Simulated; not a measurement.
CH₈BClSi₂ (SMILES C[SiH](Cl)B[SiH3])

Input file:

```
crystal:
  periodic: [false, false, false]
  atoms:
    - {symbol: C, position_ang: [-2.118887, 0.654906, 0.881982]}
    - {symbol: Si, position_ang: [-0.295059, 0.285233, 1.039126]}
    - {symbol: Cl, position_ang: [-0.097416, -1.648815, 1.766019]}
    - {symbol: B, position_ang: [0.727837, 0.530198, -0.665865]}
    - {symbol: Si, position_ang: [1.901705, -0.895278, -1.443737]}
    - {symbol: H, position_ang: [-2.589289, -0.004431, 0.149747]}
    - {symbol: H, position_ang: [-2.264630, 1.689672, 0.561435]}
    - {symbol: H, position_ang: [-2.618405, 0.512076, 1.842341]}
    - {symbol: H, position_ang: [0.325590, 1.178749, 2.060882]}
    - {symbol: H, position_ang: [0.577535, 1.577751, -1.229614]}
    - {symbol: H, position_ang: [0.953908, -1.894009, -2.026400]}
    - {symbol: H, position_ang: [2.702331, -1.583380, -0.395346]}
    - {symbol: H, position_ang: [2.815180, -0.437270, -2.525669]}
basis:
  gaussian: {orbitals: def2-TZVPP}
hamiltonian: {xc: pbe0, dispersion: d4}
output: {orbitals: {seedname: orbitals}}
```

Launched as:

```sh
dft run in.yaml --threads 4 --pin off --events-out ev --progress --plain --max-ram 10444MiB
```

Geometry: PBE0-D4/def2-TZVP.

All numbers below come from RKS PBE0-D4/def2-TZVPP.

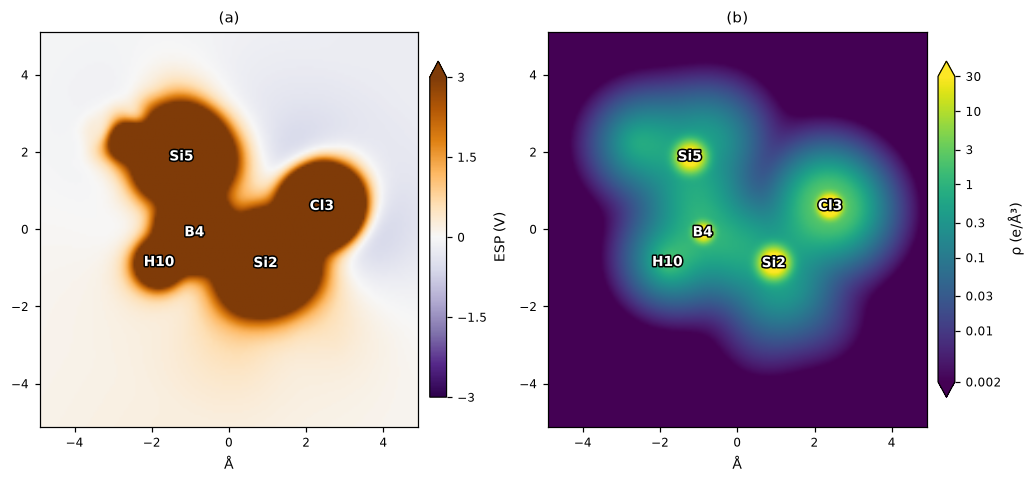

Figure 1. (a) molecular electrostatic potential; (b) total electron density on the plane of atoms Cl3, Si2 and B4.

> Interpret the plot.

- The section cuts through Si, Cl, B and H sites.
- Si–B (2.00 Å): the density is about 0.83 e/Å³ at the midpoint.
- Si–Cl (2.08 Å): ρ at the midpoint is about 0.87 e/Å³.
- B–H (1.20 Å): the density is about 1.3 e/Å³ at the midpoint.
- In this plane, outside the dense part of the molecule, the potential is most negative (−0.6 V) near Cl3.

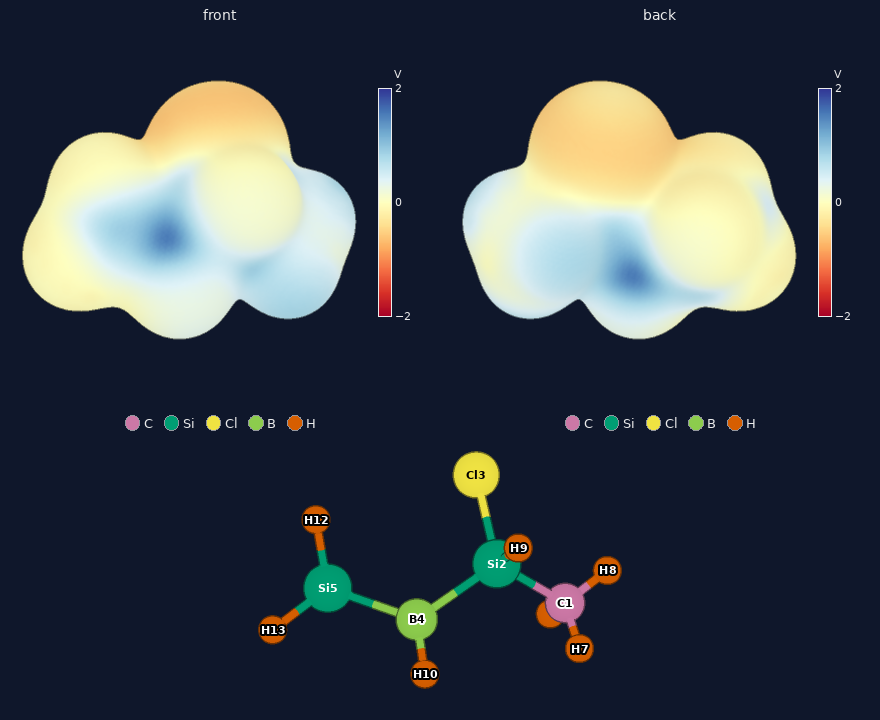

Figure 2. The electrostatic potential painted on the density surface at 0.001 e/bohr³, seen from the front and from behind; red is negative and blue positive. The bare structure is drawn below in the same view.

> Which sites attract a positive test charge, and which a negative one?

A positive charge is drawn to the negative regions and a negative charge to the positive ones. The most negative region (about −0.6 V) lies over Cl3, the most positive (about +1.5 V) over B4.

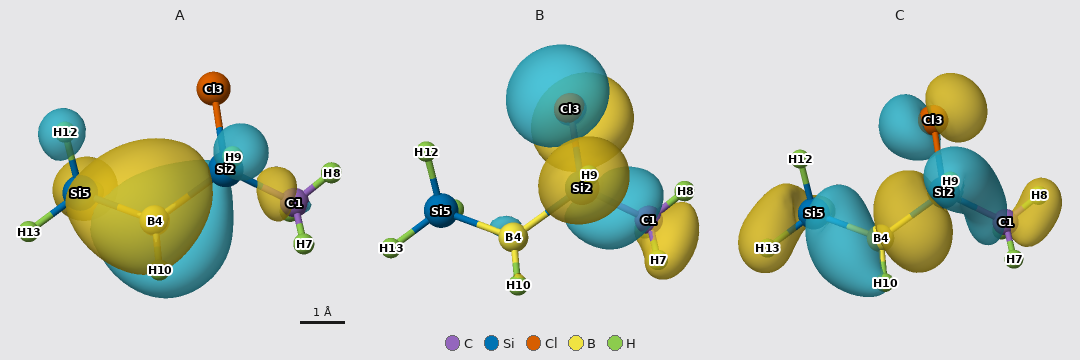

Figure 3. Three frontier orbitals at ±0.08 Å⁻³ᐟ² (yellow and cyan are the two phases), in no order.

> Order the three orbitals by energy and name them.

B is the HOMO−1 (−8.67 eV). By Hirshfeld shares it lies mainly on Cl3 (about 55 %), Si2 (about 15 %), C1 (about 10 %) and H9 (about 10 %). C is the HOMO (−7.81 eV). Its weight (Hirshfeld) is mainly on B4 (about 30 %), Si2 (about 20 %), Si5 (about 15 %) and Cl3 (about 15 %). A is the LUMO (−2.97 eV). By Hirshfeld shares it lies mainly on B4 (about 55 %), Si5 (about 15 %) and Si2 (about 15 %).

> What is the HOMO–LUMO gap?

4.84 eV between the orbital energies.

Timing: the PBE0-D4/def2-TZVPP single point behind this (13 atoms in its input) needed 5 s of wall time on 4 threads of Arm Neoverse V1. The host was shared, so the time is rough. The program was a development build.
